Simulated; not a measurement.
## Molecular dynamics of SiH5OF (part 1 of 3)

System: SiH5OF.
Method: RKS PBE-D4/def2-SVP.

It belongs to a series of runs on one base structure; here: dynamics from the highest image of the converged band. Figures and captions count atoms from 1; the log counts them from 0 in places.

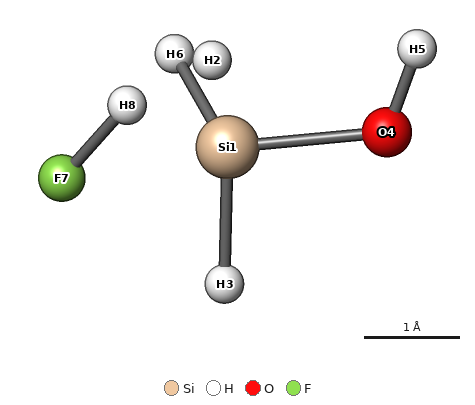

Fig. 1: The structure as given in the input (ball-and-stick view, seen at a tilt; atoms are numbered from 1 in the order of the input). Bond lengths as drawn: F–H 1.18 Å, H–O 0.97 Å, H–Si 1.49 to 1.50 Å and O–Si 1.69 Å.

**The input**
```yaml
crystal:
  periodic: [false, false, false]
  atoms:
    - { symbol: Si, position_ang: [0.122692, -0.191687, -0.172917] }
    - { symbol: H, position_ang: [-0.479592, -0.130522, 1.465669] }
    - { symbol: H, position_ang: [1.409498, 0.118239, -0.860789] }
    - { symbol: O, position_ang: [-0.650883, 1.28106, -0.469741] }
    - { symbol: H, position_ang: [-1.544295, 1.369016, -0.091826] }
    - { symbol: H, position_ang: [-0.675807, -1.341324, -0.703652] }
    - { symbol: F, position_ang: [1.194446, -1.322974, 1.046171] }
    - { symbol: H, position_ang: [0.294443, -0.773307, 1.572487] }
basis:
  gaussian: { orbitals: def2-SVP }
hamiltonian:
  xc: pbe
  dispersion: d4
md:
  timestep: 0.5
  n_steps: 200
  ensemble: nve
  temperature: 100.0
  initial_velocities: maxwell_boltzmann
  seed: 4362
```

Machine: 1 thread of Arm Neoverse V2, 24 GiB of memory available, shared host.

Run as:
```bash
dft run input.yaml --threads 1 --pin off --max-ram 2048MiB --backend cpu --events-out ev --progress --plain --runs-dir out
```

**Log**
```
Engine: dft, aarch64-unknown-linux-gnu
Functional definition: PBE
  parameter kappa = 0.804
  parameter beta = 0.06672455060314922
  exchange = pbe_x(kappa = kappa, mu = beta*pi^2/3)
  correlation = pbe_c(beta = beta)
777 factors; their error is unknown
mean field evaluation 1: about -12701.4588 eV, gradient 5.8e1 eV
mean field evaluation 2: about -12662.9681 eV, gradient 1.5e2 eV
mean field evaluation 4: about -12706.8068 eV, gradient 1.6e1 eV
mean field evaluation 8: about -12707.1574 eV, gradient 1.7e-1 eV
mean field -12707.15746865 eV, -466.9794237523 hartree, gradient 6.6e-5 eV, S^2 0.000000; 0 other end points of the search recorded, 0 dependent functions left out
the calculation of the forces begins
reference -12707.15749727 eV, -466.9794248039 hartree; 18, 18 occupied and 53, 53 virtual orbitals, 777 factors
md step     0: t =     0.00 fs  T =   100.0 K  F+E_penalty+E_count = -12707.25884504 eV  E_kin = 0.077556 eV  conserved = -12707.18128904 eV  (24 SCF iters)
these checks for a lower state are left out or cut short: starts, cluster_reference, orbital_swaps, neighbouring_geometries, increment
777 factors; their error is unknown
mean field evaluation 16: about -12707.2051 eV, gradient 6.3e-1 eV
mean field -12707.15549339 eV, -466.9793511626 hartree, gradient 9.4e-6 eV, S^2 0.000000; 0 other end points of the search recorded, 0 dependent functions left out
the calculation of the forces begins
reference -12707.15552205 eV, -466.9793522161 hartree; 18, 18 occupied and 53, 53 virtual orbitals, 777 factors
md step     1: t =     0.50 fs  T =    97.6 K  F+E_penalty+E_count = -12707.25694173 eV  E_kin = 0.075699 eV  conserved = -12707.18124241 eV  (30 SCF iters)
[... from here on the SCF iterations and repeated set-up lines of each step are left out, up to the last step ...]
md step     2: t =     1.00 fs  T =    91.1 K  F+E_penalty+E_count = -12707.25176341 eV  E_kin = 0.070621 eV  conserved = -12707.18114199 eV  (30 SCF iters)
md step     3: t =     1.50 fs  T =    82.3 K  F+E_penalty+E_count = -12707.24485701 eV  E_kin = 0.063828 eV  conserved = -12707.18102910 eV  (30 SCF iters)
md step     4: t =     2.00 fs  T =    73.5 K  F+E_penalty+E_count = -12707.23798216 eV  E_kin = 0.057039 eV  conserved = -12707.18094283 eV  (30 SCF iters)
md step     5: t =     2.50 fs  T =    66.5 K  F+E_penalty+E_count = -12707.23249968 eV  E_kin = 0.051593 eV  conserved = -12707.18090688 eV  (30 SCF iters)
md step     6: t =     3.00 fs  T =    62.0 K  F+E_penalty+E_count = -12707.22898610 eV  E_kin = 0.048060 eV  conserved = -12707.18092616 eV  (30 SCF iters)
md step     7: t =     3.50 fs  T =    59.5 K  F+E_penalty+E_count = -12707.22715406 eV  E_kin = 0.046168 eV  conserved = -12707.18098587 eV  (30 SCF iters)
md step     8: t =     4.00 fs  T =    58.1 K  F+E_penalty+E_count = -12707.22609191 eV  E_kin = 0.045037 eV  conserved = -12707.18105459 eV  (30 SCF iters)
md step     9: t =     4.50 fs  T =    56.3 K  F+E_penalty+E_count = -12707.22476460 eV  E_kin = 0.043671 eV  conserved = -12707.18109352 eV  (30 SCF iters)
md step    10: t =     5.00 fs  T =    53.6 K  F+E_penalty+E_count = -12707.22261674 eV  E_kin = 0.041543 eV  conserved = -12707.18107347 eV  (30 SCF iters)
md step    11: t =     5.50 fs  T =    50.3 K  F+E_penalty+E_count = -12707.22000737 eV  E_kin = 0.039012 eV  conserved = -12707.18099505 eV  (30 SCF iters)
md step    12: t =     6.00 fs  T =    48.1 K  F+E_penalty+E_count = -12707.21817773 eV  E_kin = 0.037281 eV  conserved = -12707.18089721 eV  (30 SCF iters)
md step    13: t =     6.50 fs  T =    48.7 K  F+E_penalty+E_count = -12707.21863821 eV  E_kin = 0.037797 eV  conserved = -12707.18084074 eV  (30 SCF iters)
md step    14: t =     7.00 fs  T =    53.3 K  F+E_penalty+E_count = -12707.22224376 eV  E_kin = 0.041375 eV  conserved = -12707.18086922 eV  (30 SCF iters)
md step    15: t =     7.50 fs  T =    61.3 K  F+E_penalty+E_count = -12707.22854289 eV  E_kin = 0.047567 eV  conserved = -12707.18097569 eV  (30 SCF iters)
md step    16: t =     8.00 fs  T =    70.6 K  F+E_penalty+E_count = -12707.23588167 eV  E_kin = 0.054775 eV  conserved = -12707.18110658 eV  (26 SCF iters)
md step    17: t =     8.50 fs  T =    78.7 K  F+E_penalty+E_count = -12707.24221554 eV  E_kin = 0.061018 eV  conserved = -12707.18119720 eV  (30 SCF iters)
md step    18: t =     9.00 fs  T =    83.7 K  F+E_penalty+E_count = -12707.24609918 eV  E_kin = 0.064889 eV  conserved = -12707.18121002 eV  (30 SCF iters)
md step    19: t =     9.50 fs  T =    85.3 K  F+E_penalty+E_count = -12707.24728074 eV  E_kin = 0.066132 eV  conserved = -12707.18114824 eV  (30 SCF iters)
md step    20: t =    10.00 fs  T =    84.6 K  F+E_penalty+E_count = -12707.24667773 eV  E_kin = 0.065633 eV  conserved = -12707.18104455 eV  (30 SCF iters)
md step    21: t =    10.50 fs  T =    83.7 K  F+E_penalty+E_count = -12707.24588425 eV  E_kin = 0.064943 eV  conserved = -12707.18094115 eV  (30 SCF iters)
md step    22: t =    11.00 fs  T =    84.6 K  F+E_penalty+E_count = -12707.24651375 eV  E_kin = 0.065641 eV  conserved = -12707.18087252 eV  (30 SCF iters)
md step    23: t =    11.50 fs  T =    88.7 K  F+E_penalty+E_count = -12707.24964355 eV  E_kin = 0.068786 eV  conserved = -12707.18085785 eV  (30 SCF iters)
md step    24: t =    12.00 fs  T =    96.2 K  F+E_penalty+E_count = -12707.25550875 eV  E_kin = 0.074612 eV  conserved = -12707.18089706 eV  (30 SCF iters)
md step    25: t =    12.50 fs  T =   106.4 K  F+E_penalty+E_count = -12707.26350626 eV  E_kin = 0.082535 eV  conserved = -12707.18097161 eV  (30 SCF iters)
md step    26: t =    13.00 fs  T =   117.9 K  F+E_penalty+E_count = -12707.27249720 eV  E_kin = 0.091448 eV  conserved = -12707.18104927 eV  (30 SCF iters)
md step    27: t =    13.50 fs  T =   129.2 K  F+E_penalty+E_count = -12707.28132180 eV  E_kin = 0.100226 eV  conserved = -12707.18109560 eV  (30 SCF iters)
md step    28: t =    14.00 fs  T =   139.6 K  F+E_penalty+E_count = -12707.28933567 eV  E_kin = 0.108243 eV  conserved = -12707.18109218 eV  (30 SCF iters)
md step    29: t =    14.50 fs  T =   149.1 K  F+E_penalty+E_count = -12707.29668351 eV  E_kin = 0.115630 eV  conserved = -12707.18105400 eV  (30 SCF iters)
md step    30: t =    15.00 fs  T =   158.6 K  F+E_penalty+E_count = -12707.30406018 eV  E_kin = 0.123031 eV  conserved = -12707.18102876 eV  (29 SCF iters)
md step    31: t =    15.50 fs  T =   168.8 K  F+E_penalty+E_count = -12707.31198540 eV  E_kin = 0.130917 eV  conserved = -12707.18106863 eV  (29 SCF iters)
md step    32: t =    16.00 fs  T =   179.0 K  F+E_penalty+E_count = -12707.32003404 eV  E_kin = 0.138849 eV  conserved = -12707.18118511 eV  (29 SCF iters)
md step    33: t =    16.50 fs  T =   187.4 K  F+E_penalty+E_count = -12707.32668128 eV  E_kin = 0.145356 eV  conserved = -12707.18132492 eV  (29 SCF iters)
md step    34: t =    17.00 fs  T =   191.7 K  F+E_penalty+E_count = -12707.33010090 eV  E_kin = 0.148706 eV  conserved = -12707.18139440 eV  (26 SCF iters)
md step    35: t =    17.50 fs  T =   191.1 K  F+E_penalty+E_count = -12707.32954021 eV  E_kin = 0.148218 eV  conserved = -12707.18132226 eV  (30 SCF iters)
md step    36: t =    18.00 fs  T =   187.3 K  F+E_penalty+E_count = -12707.32634563 eV  E_kin = 0.145229 eV  conserved = -12707.18111641 eV  (30 SCF iters)
md step    37: t =    18.50 fs  T =   184.3 K  F+E_penalty+E_count = -12707.32380433 eV  E_kin = 0.142931 eV  conserved = -12707.18087301 eV  (30 SCF iters)
md step    38: t =    19.00 fs  T =   186.9 K  F+E_penalty+E_count = -12707.32569271 eV  E_kin = 0.144971 eV  conserved = -12707.18072163 eV  (29 SCF iters)
md step    39: t =    19.50 fs  T =   198.0 K  F+E_penalty+E_count = -12707.33434216 eV  E_kin = 0.153599 eV  conserved = -12707.18074267 eV  (29 SCF iters)
md step    40: t =    20.00 fs  T =   217.3 K  F+E_penalty+E_count = -12707.34943707 eV  E_kin = 0.168518 eV  conserved = -12707.18091902 eV  (29 SCF iters)
md step    41: t =    20.50 fs  T =   241.2 K  F+E_penalty+E_count = -12707.36824989 eV  E_kin = 0.187090 eV  conserved = -12707.18115997 eV  (29 SCF iters)
md step    42: t =    21.00 fs  T =   265.1 K  F+E_penalty+E_count = -12707.38699359 eV  E_kin = 0.205629 eV  conserved = -12707.18136503 eV  (29 SCF iters)
md step    43: t =    21.50 fs  T =   284.8 K  F+E_penalty+E_count = -12707.40237434 eV  E_kin = 0.220904 eV  conserved = -12707.18146994 eV  (29 SCF iters)
md step    44: t =    22.00 fs  T =   298.1 K  F+E_penalty+E_count = -12707.41263933 eV  E_kin = 0.231184 eV  conserved = -12707.18145492 eV  (30 SCF iters, 3 dispersion substeps)
md step    45: t =    22.50 fs  T =   305.1 K  F+E_penalty+E_count = -12707.41795504 eV  E_kin = 0.236626 eV  conserved = -12707.18132937 eV  (30 SCF iters, 3 dispersion substeps)
md step    46: t =    23.00 fs  T =   308.3 K  F+E_penalty+E_count = -12707.42026456 eV  E_kin = 0.239135 eV  conserved = -12707.18112930 eV  (30 SCF iters, 3 dispersion substeps)
md step    47: t =    23.50 fs  T =   311.8 K  F+E_penalty+E_count = -12707.42270413 eV  E_kin = 0.241788 eV  conserved = -12707.18091621 eV  (30 SCF iters, 3 dispersion substeps)
md step    48: t =    24.00 fs  T =   319.6 K  F+E_penalty+E_count = -12707.42860487 eV  E_kin = 0.247836 eV  conserved = -12707.18076934 eV  (30 SCF iters, 3 dispersion substeps)
md step    49: t =    24.50 fs  T =   334.6 K  F+E_penalty+E_count = -12707.44024263 eV  E_kin = 0.259486 eV  conserved = -12707.18075672 eV  (30 SCF iters, 3 dispersion substeps)
md step    50: t =    25.00 fs  T =   357.0 K  F+E_penalty+E_count = -12707.45779382 eV  E_kin = 0.276896 eV  conserved = -12707.18089830 eV  (30 SCF iters, 3 dispersion substeps)
md step    51: t =    25.50 fs  T =   384.1 K  F+E_penalty+E_count = -12707.47904214 eV  E_kin = 0.297890 eV  conserved = -12707.18115211 eV  (30 SCF iters, 3 dispersion substeps)
md step    52: t =    26.00 fs  T =   410.8 K  F+E_penalty+E_count = -12707.50005232 eV  E_kin = 0.318621 eV  conserved = -12707.18143131 eV  (25 SCF iters, 3 dispersion substeps)
md step    53: t =    26.50 fs  T =   431.8 K  F+E_penalty+E_count = -12707.51654971 eV  E_kin = 0.334913 eV  conserved = -12707.18163653 eV  (30 SCF iters, 3 dispersion substeps)
md step    54: t =    27.00 fs  T =   443.3 K  F+E_penalty+E_count = -12707.52550623 eV  E_kin = 0.343825 eV  conserved = -12707.18168138 eV  (30 SCF iters, 3 dispersion substeps)
md step    55: t =    27.50 fs  T =   444.8 K  F+E_penalty+E_count = -12707.52649297 eV  E_kin = 0.344976 eV  conserved = -12707.18151675 eV  (29 SCF iters, 3 dispersion substeps)
md step    56: t =    28.00 fs  T =   440.0 K  F+E_penalty+E_count = -12707.52237650 eV  E_kin = 0.341208 eV  conserved = -12707.18116809 eV  (29 SCF iters, 3 dispersion substeps)
md step    57: t =    28.50 fs  T =   435.8 K  F+E_penalty+E_count = -12707.51879195 eV  E_kin = 0.338023 eV  conserved = -12707.18076865 eV  (29 SCF iters, 3 dispersion substeps)
md step    58: t =    29.00 fs  T =   440.3 K  F+E_penalty+E_count = -12707.52199030 eV  E_kin = 0.341463 eV  conserved = -12707.18052768 eV  (29 SCF iters, 3 dispersion substeps)
md step    59: t =    29.50 fs  T =   457.8 K  F+E_penalty+E_count = -12707.53567151 eV  E_kin = 0.355074 eV  conserved = -12707.18059784 eV  (29 SCF iters, 3 dispersion substeps)
md step    60: t =    30.00 fs  T =   487.1 K  F+E_penalty+E_count = -12707.55873570 eV  E_kin = 0.377786 eV  conserved = -12707.18094959 eV  (29 SCF iters, 3 dispersion substeps)
md step    61: t =    30.50 fs  T =   521.4 K  F+E_penalty+E_count = -12707.58575377 eV  E_kin = 0.404370 eV  conserved = -12707.18138330 eV  (29 SCF iters, 3 dispersion substeps)
md step    62: t =    31.00 fs  T =   552.2 K  F+E_penalty+E_count = -12707.60996673 eV  E_kin = 0.428293 eV  conserved = -12707.18167360 eV  (29 SCF iters, 3 dispersion substeps)
md step    63: t =    31.50 fs  T =   573.8 K  F+E_penalty+E_count = -12707.62672848 eV  E_kin = 0.445025 eV  conserved = -12707.18170367 eV  (28 SCF iters, 3 dispersion substeps)
md step    64: t =    32.00 fs  T =   585.2 K  F+E_penalty+E_count = -12707.63537793 eV  E_kin = 0.453880 eV  conserved = -12707.18149748 eV  (29 SCF iters, 3 dispersion substeps)
md step    65: t =    32.50 fs  T =   590.3 K  F+E_penalty+E_count = -12707.63895818 eV  E_kin = 0.457783 eV  conserved = -12707.18117520 eV  (29 SCF iters, 3 dispersion substeps)
md step    66: t =    33.00 fs  T =   595.1 K  F+E_penalty+E_count = -12707.64239697 eV  E_kin = 0.461511 eV  conserved = -12707.18088547 eV  (29 SCF iters, 3 dispersion substeps)
md step    67: t =    33.50 fs  T =   605.3 K  F+E_penalty+E_count = -12707.65019337 eV  E_kin = 0.469450 eV  conserved = -12707.18074355 eV  (29 SCF iters, 3 dispersion substeps)
md step    68: t =    34.00 fs  T =   623.8 K  F+E_penalty+E_count = -12707.66459526 eV  E_kin = 0.483802 eV  conserved = -12707.18079293 eV  (29 SCF iters, 3 dispersion substeps)
md step    69: t =    34.50 fs  T =   649.7 K  F+E_penalty+E_count = -12707.68488198 eV  E_kin = 0.503877 eV  conserved = -12707.18100490 eV  (28 SCF iters, 3 dispersion substeps)
md step    70: t =    35.00 fs  T =   678.8 K  F+E_penalty+E_count = -12707.70778948 eV  E_kin = 0.526483 eV  conserved = -12707.18130602 eV  (25 SCF iters, 3 dispersion substeps)
md step    71: t =    35.50 fs  T =   705.4 K  F+E_penalty+E_count = -12707.72867612 eV  E_kin = 0.547070 eV  conserved = -12707.18160582 eV  (28 SCF iters, 3 dispersion substeps)
md step    72: t =    36.00 fs  T =   723.6 K  F+E_penalty+E_count = -12707.74301716 eV  E_kin = 0.561216 eV  conserved = -12707.18180145 eV  (28 SCF iters, 3 dispersion substeps)
md step    73: t =    36.50 fs  T =   730.2 K  F+E_penalty+E_count = -12707.74808399 eV  E_kin = 0.566302 eV  conserved = -12707.18178177 eV  (28 SCF iters, 3 dispersion substeps)
md step    74: t =    37.00 fs  T =   726.1 K  F+E_penalty+E_count = -12707.74462919 eV  E_kin = 0.563149 eV  conserved = -12707.18148020 eV  (28 SCF iters, 3 dispersion substeps)
md step    75: t =    37.50 fs  T =   717.9 K  F+E_penalty+E_count = -12707.73774127 eV  E_kin = 0.556768 eV  conserved = -12707.18097297 eV  (28 SCF iters, 3 dispersion substeps)
md step    76: t =    38.00 fs  T =   715.5 K  F+E_penalty+E_count = -12707.73545134 eV  E_kin = 0.554925 eV  conserved = -12707.18052625 eV  (28 SCF iters, 3 dispersion substeps)
md step    77: t =    38.50 fs  T =   727.4 K  F+E_penalty+E_count = -12707.74460880 eV  E_kin = 0.564156 eV  conserved = -12707.18045237 eV  (28 SCF iters, 3 dispersion substeps)
md step    78: t =    39.00 fs  T =   754.9 K  F+E_penalty+E_count = -12707.76629850 eV  E_kin = 0.585466 eV  conserved = -12707.18083202 eV  (28 SCF iters, 3 dispersion substeps)
md step    79: t =    39.50 fs  T =   790.8 K  F+E_penalty+E_count = -12707.79471927 eV  E_kin = 0.613302 eV  conserved = -12707.18141700 eV  (27 SCF iters, 3 dispersion substeps)
md step    80: t =    40.00 fs  T =   823.9 K  F+E_penalty+E_count = -12707.82085450 eV  E_kin = 0.639010 eV  conserved = -12707.18184415 eV  (27 SCF iters, 3 dispersion substeps)
md step    81: t =    40.50 fs  T =   845.8 K  F+E_penalty+E_count = -12707.83791622 eV  E_kin = 0.656006 eV  conserved = -12707.18191013 eV  (27 SCF iters, 3 dispersion substeps)
md step    82: t =    41.00 fs  T =   854.7 K  F+E_penalty+E_count = -12707.84455560 eV  E_kin = 0.662903 eV  conserved = -12707.18165216 eV  (27 SCF iters, 3 dispersion substeps)
md step    83: t =    41.50 fs  T =   855.1 K  F+E_penalty+E_count = -12707.84446999 eV  E_kin = 0.663215 eV  conserved = -12707.18125532 eV  (28 SCF iters, 3 dispersion substeps)
md step    84: t =    42.00 fs  T =   854.5 K  F+E_penalty+E_count = -12707.84365368 eV  E_kin = 0.662734 eV  conserved = -12707.18091957 eV  (28 SCF iters, 3 dispersion substeps)
md step    85: t =    42.50 fs  T =   859.4 K  F+E_penalty+E_count = -12707.84728196 eV  E_kin = 0.666509 eV  conserved = -12707.18077316 eV  (28 SCF iters, 3 dispersion substeps)
md step    86: t =    43.00 fs  T =   872.7 K  F+E_penalty+E_count = -12707.85765406 eV  E_kin = 0.676812 eV  conserved = -12707.18084157 eV  (28 SCF iters, 3 dispersion substeps)
md step    87: t =    43.50 fs  T =   893.1 K  F+E_penalty+E_count = -12707.87371108 eV  E_kin = 0.692639 eV  conserved = -12707.18107190 eV  (28 SCF iters, 3 dispersion substeps)
md step    88: t =    44.00 fs  T =   916.0 K  F+E_penalty+E_count = -12707.89181972 eV  E_kin = 0.710443 eV  conserved = -12707.18137653 eV  (25 SCF iters, 3 dispersion substeps)
md step    89: t =    44.50 fs  T =   935.5 K  F+E_penalty+E_count = -12707.90719134 eV  E_kin = 0.725536 eV  conserved = -12707.18165556 eV  (28 SCF iters, 3 dispersion substeps)
md step    90: t =    45.00 fs  T =   946.1 K  F+E_penalty+E_count = -12707.91554202 eV  E_kin = 0.733743 eV  conserved = -12707.18179879 eV  (28 SCF iters, 3 dispersion substeps)
md step    91: t =    45.50 fs  T =   945.4 K  F+E_penalty+E_count = -12707.91489275 eV  E_kin = 0.733196 eV  conserved = -12707.18169633 eV  (28 SCF iters, 3 dispersion substeps)
```

Run time: the PBE-D4/def2-SVP dynamics run behind this (8 atoms in its input) took 5.1 min of wall time on one thread of Arm Neoverse V2. The machine was shared with other jobs. The program was a development build.
